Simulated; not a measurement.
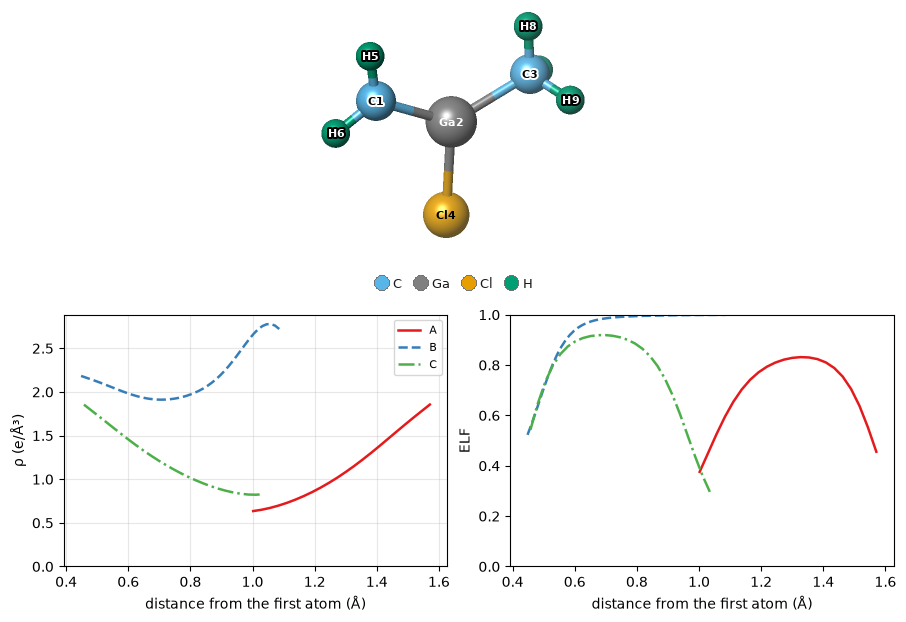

Figure. C₂H₅ClGa (SMILES [CH2][Ga]([CH3])[Cl]) (doublet). Total electron density and electron localisation function along straight lines between neighbouring atoms. The curves leave out the atomic cores. The structure is drawn too.

Geometry: PBE0-D4/def2-TZVP.

Theory: UKS PBE0-D4/def2-TZVPP.

The calculation's input:

```
crystal:
  periodic: [false, false, false]
  atoms:
    - {symbol: C, position_ang: [-1.109938, 1.350917, -0.903561]}
    - {symbol: Ga, position_ang: [-0.475989, -0.181541, 0.074318]}
    - {symbol: C, position_ang: [1.332323, -0.751660, 0.534596]}
    - {symbol: Cl, position_ang: [-2.070528, -1.470935, 0.773541]}
    - {symbol: H, position_ang: [-0.452920, 2.105217, -1.328023]}
    - {symbol: H, position_ang: [-2.167951, 1.526778, -1.073599]}
    - {symbol: H, position_ang: [1.492292, -1.776287, 0.193551]}
    - {symbol: H, position_ang: [2.089891, -0.104343, 0.091779]}
    - {symbol: H, position_ang: [1.451322, -0.744346, 1.620300]}
basis:
  gaussian: {orbitals: def2-TZVPP}
magnetization: {spin_polarized: true, initial_magnetization: 1}
hamiltonian: {xc: pbe0, dispersion: d4}
output: {orbitals: {seedname: orbitals}}
```

Launched as:

```sh
dft run in.yaml --threads 4 --pin off --events-out ev --progress --plain --max-ram 10444MiB
```

Which curve belongs to which contact (C–Ga, C–H and Ga–Cl)? The first atom named is at distance zero.

Answer. Curve A: Ga–Cl (2.17 Å): ρ at the midpoint is about 0.7 e/Å³; the ELF peaks at about 0.85 in the valence shell of Cl, 0.8 Å from its nucleus, and is about 0.60 at the midpoint. Curve B: C–H (1.09 Å): ρ at the midpoint is about 2.1 e/Å³; the ELF climbs to about 1 towards the hydrogen, as it does in any bond to H: a covalent bond by its length. Curve C: C–Ga (1.93 Å): ρ at the midpoint is about 0.83 e/Å³; the ELF peaks at about 0.90 in the valence shell of C, 0.7 Å from its nucleus, and is about 0.50 at the midpoint.

Time and hardware: the PBE0-D4/def2-TZVPP single point behind this (9 atoms in its input) took 2.5 s of wall time on 4 threads of Intel Xeon 6975P-C. The host was shared, so the time is rough. The program was a development build.
